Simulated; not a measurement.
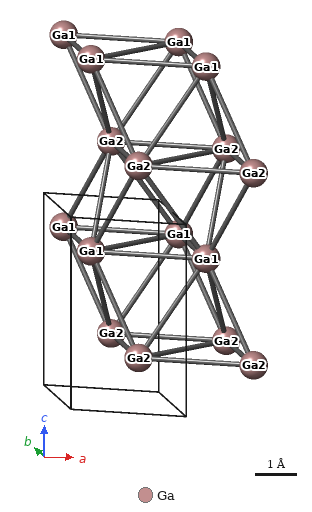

This is the input geometry for a relaxation of solid Ga (built on the hcp type). The picture is a ball-and-stick view of the cell of the calculation, repeated 2 × 2 × 2 with one cell outlined, seen slightly off an axis.

These are results of DFT PBE, spin-orbit coupling, plane waves, PAW, not measurements.

Input file:
```yaml
crystal:
  lattice:
    - [2.9976122055, 0.0, 0.0]
    - [-1.4988061028, 2.5960083207, 0.0]
    - [0.0, 0.0, 4.897900901]
  atoms:
    - { symbol: Ga, position: [0.3333333333, 0.6666666667, 0.75] }
    - { symbol: Ga, position: [0.6666666667, 0.3333333333, 0.25] }
basis:
  ecutwfc: 600
  ecutrho_ratio: 5
kpoints:
  mp_grid: { grid: [16, 16, 10] }
hamiltonian:
  xc: pbe
scf:
  occupations: { method: gaussian, width: 0.05 }
output:
  forces: true
  stress: true
  eigenvalues: true
  populations: true
magnetization:
  noncollinear: true
  spin_orbit: true
relax:
  f_tol: 0.02
  max_steps: 40
  cell: { stress_tol: 0.2, fix: [volume] }
```

Question: What does the optimiser find from here?

Answer: The energy falls by 0.6 meV per cell of the calculation in 1 accepted move (2 points after the start). All forces vanish by symmetry, so only the cell relaxes. The pressure goes from −0.05 to −0.03 GPa. At 1 point the geometry stayed and the basis and grid were re-selected for the new cell (energy shift of less than 0.05 meV per cell of the calculation at most each time). The atoms keep their places relative to the cell (all moves are under 0.005 Å). The drawn cell changes at constant volume: a = b 2.998 → 3.007 Å (+0.3 %), c 4.898 → 4.869 Å (−0.6 %). Among the contacts that change: Ga1–Ga1 2.998 → 3.007 Å, Ga1–Ga2 2.999 → 2.990 Å. The space group stays P6_3/mmc (No. 194). The run took roughly 4 core-minutes on a shared host.

The structure at the end:

```
CELL_PARAMETERS angstrom
3.00661 0.00000 0.00000
-1.50331 2.60380 0.00000
0.00000 0.00000 4.86863
ATOMIC_POSITIONS crystal
Ga 0.33333 0.66667 0.75000
Ga 0.66667 0.33333 0.25000
```
